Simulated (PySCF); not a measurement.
```csv
atom,x (Å),y (Å),z (Å)
C,2.4123,0.5377,-1.0535
N,1.2597,0.6521,-0.5711
C,1.0427,0.5299,0.8253
Ge,-0.0870,-1.1277,0.9389
As,-1.1531,-1.0972,-1.2012
C,-2.2264,0.5234,-0.8329
H,3.3125,0.4008,-0.4460
H,2.5342,0.5844,-2.1250
H,0.4378,1.3767,1.1552
H,1.9669,0.4964,1.4160
H,-0.8802,-1.0576,2.2449
H,0.8847,-2.2690,1.2067
H,-2.2441,-2.0581,-0.7768
H,-2.7165,0.4809,0.1379
H,-2.9870,0.6502,-1.6031
H,-1.5639,1.3863,-0.8638
```

Geometry: GFN2-xTB.

Theory: PySCF 2.14.0, B3LYP/def2-SVPD, SCF density, gas phase.

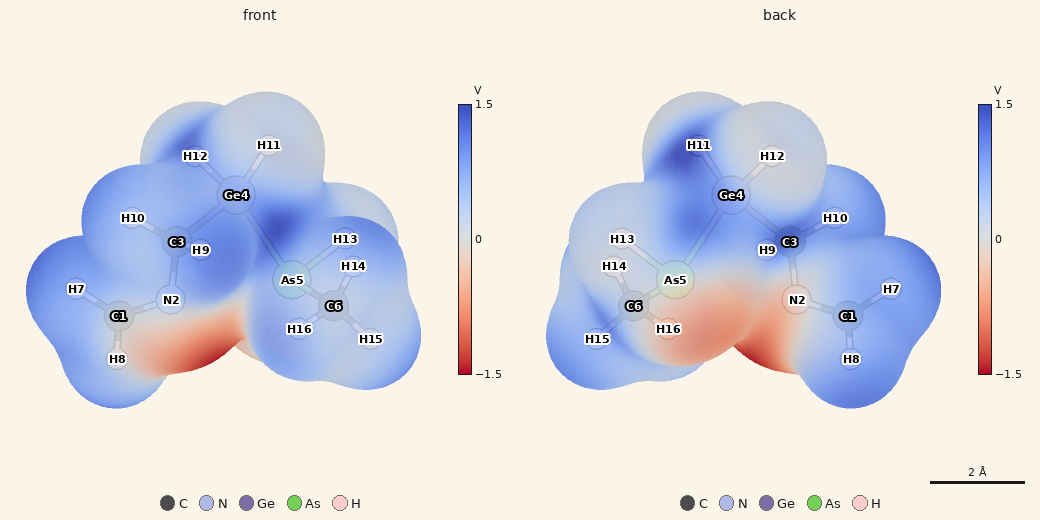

C₃H₁₀AsGeN (SMILES C=N[CH2][GeH2][AsH]C). The molecular electrostatic potential painted on the density surface at 0.004 e/bohr³, seen from the front and from behind; the colour scale runs from red (negative) to blue (positive).

### Where is the surface potential most negative and most positive?

The most negative region (about −1.4 V, or −32 kcal/mol for a unit charge) lies over N2, the most positive (about +1.4 V, or +32 kcal/mol for a unit charge) over Ge4. N2 is a likely acceptor of a hydrogen bond.

### How polar is the molecule by this calculation?

Its dipole moment is 1.09 D.

The TDDFT B3LYP/def2-SVPD run behind this (16 atoms in its input) needed 2 min of wall time on one thread of Arm Neoverse N1, with a peak memory of 0.97 GiB. The host was shared with other jobs, which can slow a run.
